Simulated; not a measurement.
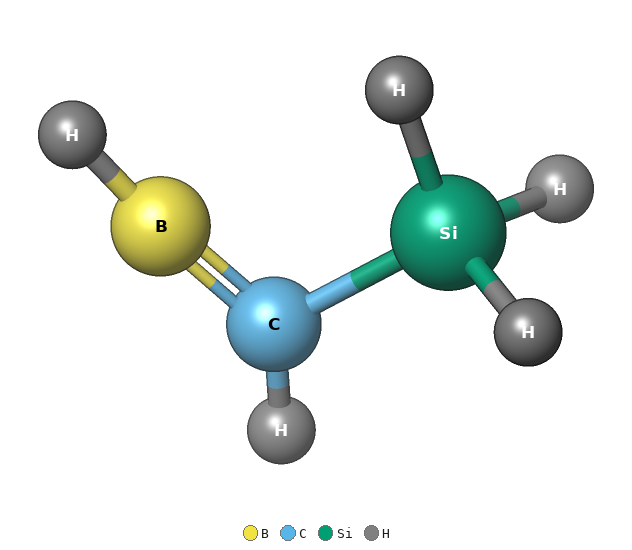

The computed structure is the end point of a PBE0-D4/def2-TZVP optimisation. No frequency run is at hand to confirm it as a minimum. Level of theory: RKS PBE0-D4/def2-TZVPP.

What does the calculation give?

The species is CH5BSi (`[H]/B=C\[SiH3]`).
- HOMO energy (Kohn–Sham orbital): −7.09 eV
- LUMO energy (Kohn–Sham orbital): −1.28 eV
- HOMO–LUMO gap: 5.81 eV
- dispersion correction: −11.4 kJ/mol

Time and hardware: the PBE0-D4/def2-TZVPP run behind this (8 atoms in its input) took 2 s (wall time) on 2 threads of Arm Neoverse V1. The host was shared, so the time is rough. The program was a development build.
